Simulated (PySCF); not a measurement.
C6H9NOSi (SMILES CO[SiH2]c1ccncc1)

```xyz
18

C     3.4269    0.3565    0.1336
O     2.0288    0.2988    0.1567
Si    1.0877   -0.3313   -1.0600
C    -0.7012   -0.1508   -0.5403
C    -1.3770    1.0713   -0.6500
C    -2.7050    1.1563   -0.2336
N    -3.3841    0.1268    0.2658
C    -2.7510   -1.0379    0.3691
C    -1.4235   -1.2293   -0.0159
H     3.8023    0.9907   -0.6911
H     3.7785    0.7909    1.0814
H     3.8844   -0.6451    0.0289
H     1.3290    0.4196   -2.3327
H     1.3985   -1.7802   -1.2712
H    -0.8807    1.9578   -1.0546
H    -3.2461    2.1069   -0.3099
H    -3.3298   -1.8731    0.7810
H    -0.9645   -2.2156    0.0944
```

Geometry: PBE0-D3(BJ)/def2-SVP.

Computed with PBE0/pcSseg-1, SCF density, gas phase, non-relativistic in PySCF.

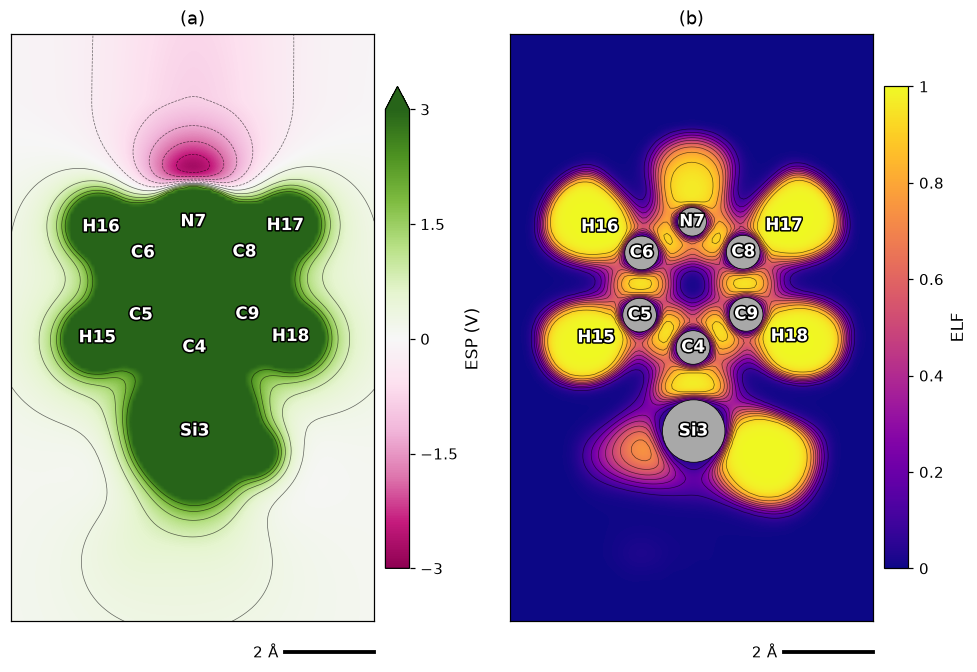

Figure 1. (a) molecular electrostatic potential; (b) electron localisation function on the plane of atoms Si3, C4 and C9. Grey discs cover the atomic cores in the ELF map.

Question: Describe what can be read from this map.

Answer: The section cuts through Si, C, N and H sites. C–N (1.33 Å): the ELF peaks at about 0.90 between the atoms: a covalent bond. C–C (1.39 Å): the ELF peaks at about 0.95 between the atoms, as expected for localised, covalent bonding. C–Si (1.87 Å): the ELF peaks at about 1 between the atoms: a covalent bond. C–H (1.09 Å): the ELF climbs to about 1 towards the hydrogen, as it does in any bond to H; an ordinary covalent bond to hydrogen. The ELF also peaks beside N7, away from the bonds: lone-pair regions. In this plane, outside the dense part of the molecule, the potential is most negative (−2.7 V) near N7.

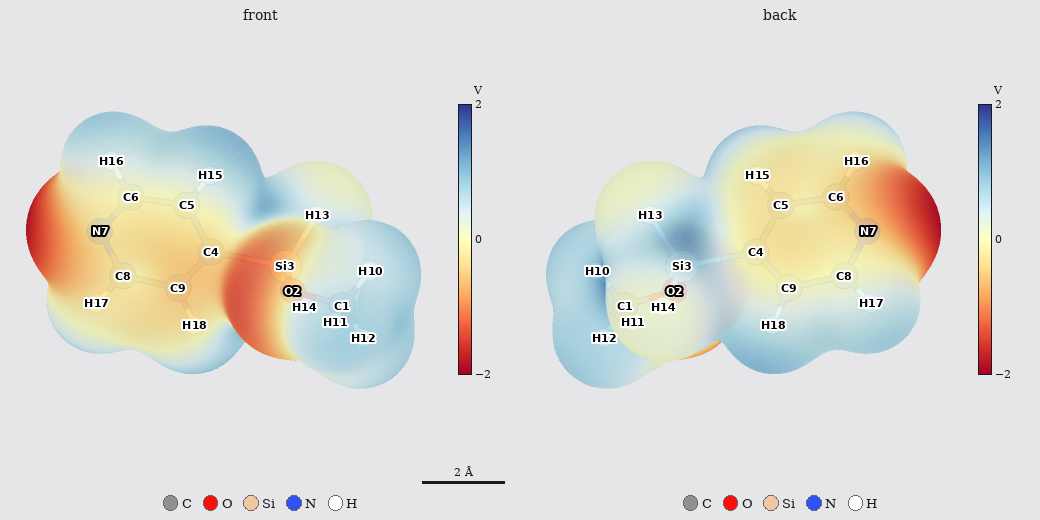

Figure 2. The molecular electrostatic potential painted on the density surface at 0.002 e/bohr³, seen from the front and from behind; the colour scale runs from red (negative) to blue (positive).

Question: Which sites attract a positive test charge, and which a negative one?

Answer: A positive charge is drawn to the negative regions and a negative charge to the positive ones. The most negative region (about −1.8 V) lies over N7, the most positive (about +1.3 V) over Si3. N7 is a likely acceptor of a hydrogen bond.

Question: How polar is the molecule by this calculation?

Answer: Its dipole moment is 2.77 D.

Run time: the PBE0/pcSseg-1 NMR shielding run behind this (18 atoms in its input) took 87 s (wall time) on one thread of Arm Neoverse N1, with a peak memory of 0.95 GiB. The host was shared, so the time is rough.
